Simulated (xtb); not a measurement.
Frequency calculation, with input and output: C$_{4}$H$_{5}$NS (part 1 of 2)

The run: frequency calculation of C$_{4}$H$_{5}$NS (4-methylthiazole), SMILES Cc1cscn1. Method and program: GFN2-xTB (xtb 6.7.1 later snapshot).

The geometry was optimised with GFN2-xTB.

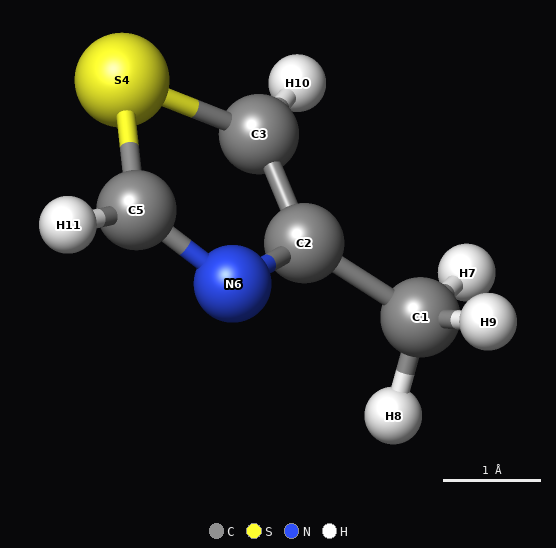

Fig. 1: The structure (ball-and-stick view, seen at a tilt; atoms are numbered from 1 in the order of the input). Bond lengths as drawn: C–C 1.36 to 1.49 Å, C–H 1.07 to 1.09 Å, C–N 1.28 to 1.36 Å and C–S 1.72 to 1.74 Å.

Input (input.xyz):
```
11
start
C     -0.15972900    -0.66762100     1.52272000
C     -0.00318700    -0.07430400     0.16619800
C      1.16798300     0.10495100    -0.50564600
S      0.89012200     0.82492500    -2.04370900
C     -0.80386200     0.83058700    -1.66048600
N     -1.10339000     0.34728000    -0.51536800
H      0.80678200    -0.95105100     1.92943500
H     -0.80126500    -1.54525900     1.46886900
H     -0.63491500     0.05214100     2.18668000
H      2.16250200    -0.13979500    -0.19295300
H     -1.52104200     1.21814500    -2.35575900
```

File xtb.inp:
```
$chrg 0
$spin 0
$hess
   sccacc=10
$end
```

Launched with:
```bash
xtb input.xyz -I xtb.inp --gfn 2 --hess | tee run.log
```

Log:
```
* xtb version 6.7.1
   ID    Z sym.   atoms
    1    6 C      1-3, 5
    2   16 S      4
    3    7 N      6
    4    1 H      7-11

           -------------------------------------------------
          |                Calculation Setup                |
           -------------------------------------------------

          program call               : xtb input.xyz -I xtb.inp --gfn 2 --hess
          coordinate file            : input.xyz
          omp threads                :                     1

           -------------------------------------------------
          |                 G F N 2 - x T B                 |
           -------------------------------------------------

      * Hamiltonian:
        H0-scaling (s, p, d)           1.850000    2.230000    2.230000
        zeta-weighting                 0.500000
      * Dispersion:
        s8                             2.700000
        a1                             0.520000
        a2                             5.000000
        s9                             5.000000
      * Repulsion:
        kExp                           1.500000    1.000000
        rExp                           1.000000
      * Coulomb:
        alpha                          2.000000
        third order                    shell-resolved
        anisotropic                    true
        a3                             3.000000
        a5                             4.000000
        cn-shift                       1.200000
        cn-exp                         4.000000
        max-rad                        5.000000

          ...................................................
          :                      SETUP                      :
          :.................................................:
          :  # basis functions                  35          :
          :  # atomic orbitals                  34          :
          :  # shells                           18          :
          :  # electrons                        32          :
          :  max. iterations                   250          :
          :  Hamiltonian                  GFN2-xTB          :
          :  restarted?                      false          :
          :  GBSA solvation                  false          :
          :  PC potential                    false          :
          :  electronic temp.          300.0000000     K    :
          :  accuracy                    1.0000000          :
          :  -> integral cutoff          0.2500000E+02      :
          :  -> integral neglect         0.1000000E-07      :
          :  -> SCF convergence          0.1000000E-05 Eh   :
          :  -> wf. convergence          0.1000000E-03 e    :
          :  Broyden damping             0.4000000          :
          :  net charge                          0          :
          :  unpaired electrons                  0          :
          ...................................................

 iter      E             dE          RMSdq      gap      omega  full diag
   1    -17.4971143 -0.174971E+02  0.389E+00    3.77       0.0  T
   2    -17.5068449 -0.973062E-02  0.203E+00    3.77       1.0  T
   3    -17.5074560 -0.611064E-03  0.717E-01    3.71       1.0  T
   4    -17.5076526 -0.196652E-03  0.195E-01    3.72       1.0  T
   5    -17.5076436  0.902869E-05  0.137E-01    3.71       1.0  T
   6    -17.5077708 -0.127256E-03  0.260E-02    3.71       1.2  T
   7    -17.5077717 -0.884102E-06  0.136E-02    3.71       2.2  T
   8    -17.5077717 -0.228415E-07  0.720E-03    3.71       4.2  T
   9    -17.5077720 -0.243175E-06  0.220E-03    3.71      13.7  T
  10    -17.5077720 -0.101086E-07  0.903E-04    3.71      33.4  T
  11    -17.5077720 -0.110510E-08  0.376E-04    3.71      80.3  T

   *** convergence criteria satisfied after 11 iterations ***

         #    Occupation            Energy/Eh            Energy/eV
      -------------------------------------------------------------
         1        2.0000           -0.7383493             -20.0915
       ...           ...                  ...                  ...
        10        2.0000           -0.4822490             -13.1227
        11        2.0000           -0.4809017             -13.0860
        12        2.0000           -0.4693194             -12.7708
        13        2.0000           -0.4602722             -12.5246
        14        2.0000           -0.4248279             -11.5602
        15        2.0000           -0.3960915             -10.7782
        16        2.0000           -0.3950554             -10.7500 (HOMO)
        17                         -0.2586554              -7.0384 (LUMO)
        18                         -0.2080861              -5.6623
        19                         -0.1871653              -5.0930
        20                         -0.1191534              -3.2423
        21                         -0.0092591              -0.2520
       ...                                ...                  ...
        34                          0.6188233              16.8390
      -------------------------------------------------------------
                  HL-Gap            0.1364000 Eh            3.7116 eV
             Fermi-level           -0.3268554 Eh           -8.8942 eV

 SCC (total)                   0 d,  0 h,  0 min,  0.009 sec
 SCC setup                      ...        0 min,  0.000 sec (  1.108%)
 Dispersion                     ...        0 min,  0.000 sec (  0.754%)
 classical contributions        ...        0 min,  0.000 sec (  0.129%)
 integral evaluation            ...        0 min,  0.001 sec ( 13.956%)
 iterations                     ...        0 min,  0.005 sec ( 53.809%)
 molecular gradient             ...        0 min,  0.003 sec ( 28.725%)
 printout                       ...        0 min,  0.000 sec (  1.348%)

         :::::::::::::::::::::::::::::::::::::::::::::::::::::
         ::                     SUMMARY                     ::
         :::::::::::::::::::::::::::::::::::::::::::::::::::::
         :: total energy             -17.270708568776 Eh    ::
         :: gradient norm              0.000067843825 Eh/a0 ::
         :: HOMO-LUMO gap              3.711633554779 eV    ::
         ::.................................................::
         :: SCC energy               -17.507766113632 Eh    ::
         :: -> isotropic ES            0.008382413095 Eh    ::
         :: -> anisotropic ES          0.002788215391 Eh    ::
         :: -> anisotropic XC          0.011757422648 Eh    ::
         :: -> dispersion             -0.007925522659 Eh    ::
         :: repulsion energy           0.237057544856 Eh    ::
         :: add. restraining           0.000000000000 Eh    ::
         :: total charge              -0.000000000000 e     ::
         :::::::::::::::::::::::::::::::::::::::::::::::::::::

           -------------------------------------------------
          |                Numerical Hessian                |
           -------------------------------------------------
step length          :   0.00500
SCC accuracy         :  10.00000
Hessian scale factor :   1.00000
frozen atoms in %    :   0.00000    0
RMS gradient         :   0.00007
estimated CPU  time      0.01 min

writing file <hessian>, containing the non-mass-weighted Hessian matrix in atomic units (Eₕ/Bohr²).

 projected vibrational frequencies (cm⁻¹)
eigval :       -0.00    -0.00    -0.00    -0.00     0.00     0.00
eigval :       65.84   227.24   308.60   443.69   553.16   607.69
eigval :      674.50   745.69   774.00   802.57   865.39   964.28
eigval :     1002.36  1029.02  1098.19  1153.05  1334.20  1394.16
eigval :     1459.10  1463.09  1490.54  1551.27  3017.62  3027.12
eigval :     3051.68  3160.98  3170.26
           -------------------------------------------------
          |                Property Printout                |
           -------------------------------------------------

    * Orbital Energies and Occupations

         #    Occupation            Energy/Eh            Energy/eV
      -------------------------------------------------------------
         1        2.0000           -0.7383495             -20.0915
       ...           ...                  ...                  ...
         4        2.0000           -0.6055718             -16.4784
         5        2.0000           -0.5885891             -16.0163
         6        2.0000           -0.5559603             -15.1284
         7        2.0000           -0.5291431             -14.3987
         8        2.0000           -0.5216345             -14.1944
         9        2.0000           -0.5040848             -13.7168
        10        2.0000           -0.4822485             -13.1226
        11        2.0000           -0.4809013             -13.0860
        12        2.0000           -0.4693188             -12.7708
        13        2.0000           -0.4602716             -12.5246
        14        2.0000           -0.4248278             -11.5602
        15        2.0000           -0.3960913             -10.7782
        16        2.0000           -0.3950551             -10.7500 (HOMO)
        17                         -0.2586557              -7.0384 (LUMO)
        18                         -0.2080857              -5.6623
        19                         -0.1871650              -5.0930
        20                         -0.1191537              -3.2423
        21                         -0.0092591              -0.2520
        22                          0.0233631               0.6357
        23                          0.0250364               0.6813
        24                          0.0969212               2.6374
        25                          0.1669840               4.5439
        26                          0.1679483               4.5701
        27                          0.1795353               4.8854
       ...                                ...                  ...
        34                          0.6188240              16.8391
      -------------------------------------------------------------
                  HL-Gap            0.1363994 Eh            3.7116 eV
             Fermi-level           -0.3268554 Eh           -8.8942 eV

     #   Z          covCN         q      C6AA      α(0)
     1   6          3.756    -0.111    22.686     6.791
     2   6          3.216     0.079    25.594     8.229
     3   6          2.930    -0.039    28.975     8.828
     4  16          2.258    -0.044   142.888    20.119
     5   6          2.982     0.075    26.310     8.414
     6   7          1.967    -0.226    26.750     7.670
     7   1          0.925     0.045     2.387     2.416
     8   1          0.925     0.063     2.166     2.301
     9   1          0.925     0.063     2.166     2.301
    10   1          0.927     0.044     2.394     2.419
    11   1          0.926     0.052     2.293     2.368

 Mol. C6AA /au·bohr⁶  :       2019.222783
 Mol. C8AA /au·bohr⁸  :      59123.101944
 Mol. α(0) /au        :         71.856796
```

The xtb run behind this (11 atoms in its input) needed 0.39 s (wall time) on one thread of Arm Neoverse N1. The host was shared with other jobs, which can slow a run.
